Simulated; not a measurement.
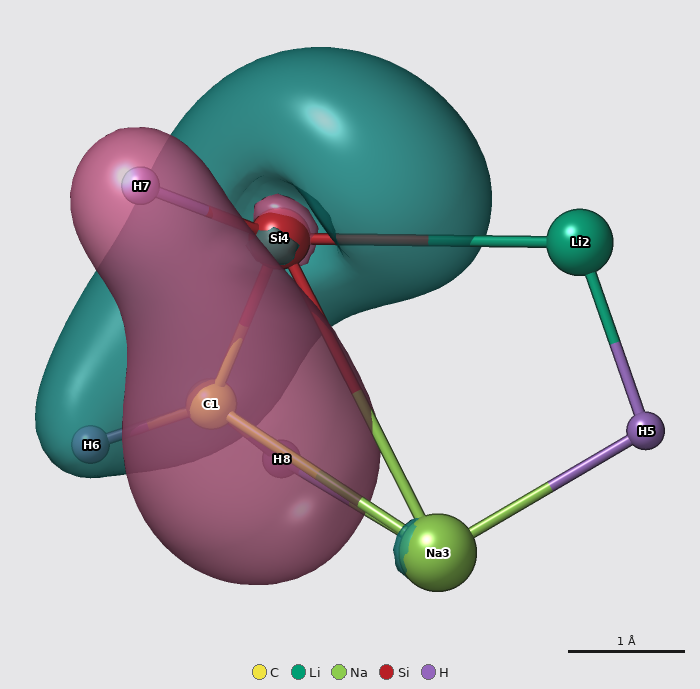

CH4LiNaSi. The HOMO−1 at ±0.1 Å⁻³ᐟ² (teal and pink are the two phases), seen at a tilt.

Geometry: r2SCAN-D4/def2-SVP.

Theory: isolated molecule in a Gaussian basis; Kohn-Sham density functional theory, functional PBE0.

```json
{"atom": "C", "x (Å)": "-0.4462", "y (Å)": "-1.1081", "z (Å)": "0.2102"}
{"atom": "Li", "x (Å)": "1.2989", "y (Å)": "1.1433", "z (Å)": "-2.0038"}
{"atom": "Na", "x (Å)": "1.2014", "y (Å)": "0.7919", "z (Å)": "0.9268"}
{"atom": "Si", "x (Å)": "-0.8365", "y (Å)": "-0.0709", "z (Å)": "-1.1737"}
{"atom": "H", "x (Å)": "2.3305", "y (Å)": "1.5117", "z (Å)": "-0.6669"}
{"atom": "H", "x (Å)": "-1.1811", "y (Å)": "-1.5673", "z (Å)": "0.8874"}
{"atom": "H", "x (Å)": "-2.3387", "y (Å)": "0.1425", "z (Å)": "-1.0580"}
{"atom": "H", "x (Å)": "0.5573", "y (Å)": "-1.5612", "z (Å)": "0.3179"}
```

Q: What is the character of this orbital?

A: By Hirshfeld shares it lies mainly on Si4 (about 40 %) and C1 (about 40 %). Its energy is −5.90 eV.

Run time: the run behind this (8 atoms in its input) took 8.7 s of wall time on one thread of Arm Neoverse V2. Launch command: `dft run input.yaml --threads 1 --pin off --max-ram 2610MiB --events-out events.jsonl --progress --plain --runs-dir runs`. The host was shared, and the program was a development build.
